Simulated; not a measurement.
```xyz
6

Si   -0.8326    0.2803   -0.7597
C     0.3966   -0.5690    0.2453
S     1.3037    0.1989    1.4472
H    -1.5609   -0.4198   -1.8606
H    -1.0761    1.7360   -0.5838
H     0.5538   -1.6499    0.0583
```

Theory: UKS BLYP/def2-SVPD.

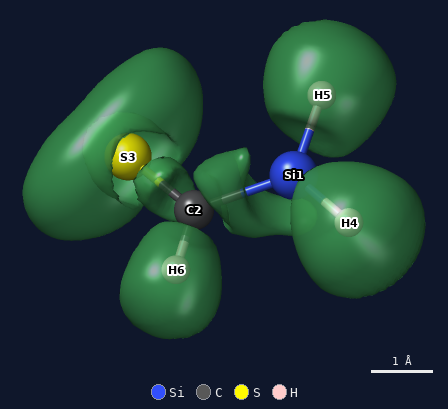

CH$_{3}$SSi (doublet). Isosurface of the ELF at 0.75 (green), seen at a tilt. Core shells and regions of very low density are left out.

Describe the localisation domains.

Answer. The surface consists of one region between bonded C–S atoms (shared pairs), one region between bonded C–Si atoms (shared pairs), three regions around hydrogen nuclei and one ring or bowl of non-bonding electrons around S.

Values along some short contacts:
C–S (1.69 Å): the ELF peaks at about 0.90 between the atoms; a covalent bond. C–Si (1.80 Å): the ELF peaks at about 0.95 between the atoms, as expected for a covalent bond.

The BLYP/def2-SVPD relaxation behind this (6 atoms in its input) needed 26 s (wall time) on 2 threads of Arm Neoverse V2, with a peak memory of 0.19 GiB. The host was shared, and the program was a development build.
